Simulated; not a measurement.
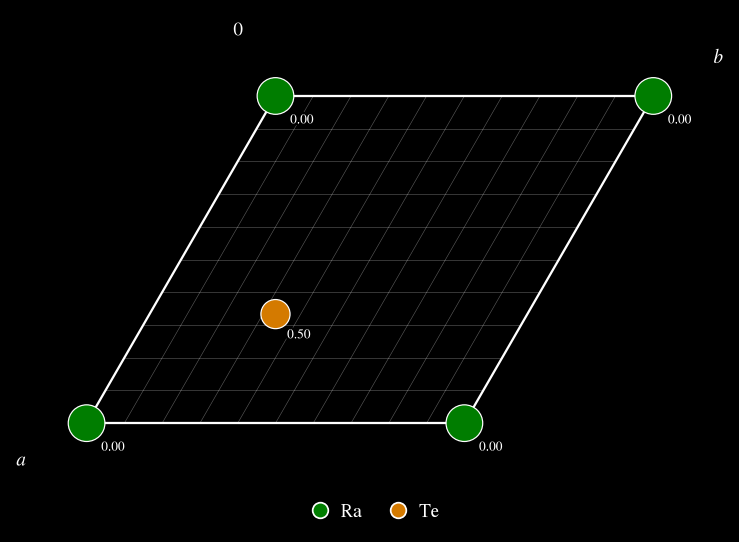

Plan of a unit cell projected along c (a down the page, b across); the numbers are heights as fractions of c, and atoms on the cell's edges are repeated. The grid marks tenths of a and b. Source: the end point of a relaxation at fixed volume with DFT PBEsol, scalar-relativistic, plane waves, PAW; the starting structure was generated, so it need not be a known form of this composition. All values are computed from the atomic coordinates in the standard setting (tolerance 0.002 Å).

a = 4.839 Å, b = 4.839 Å, c = 4.448 Å, α = 90.00°, β = 90.00°, γ = 120.00°.

> What does the cell contain?

1 Ra, 1 Te: RaTe, Z = 1.

> Give the fractional coordinates of all atoms, to two places.

```json
{"atom": "Ra", "x": "0.00", "y": "0.00", "z": "0.00"}
{"atom": "Te", "x": "0.67", "y": "0.33", "z": "0.50"}
```

Timing: the PBEsol fixed-volume relaxation behind this (2 atoms in its input) took 6.1 s of wall time on 4 threads of Arm Neoverse V1, with a peak memory of 0.59 GiB. The host was shared with other jobs. The program was a development build.
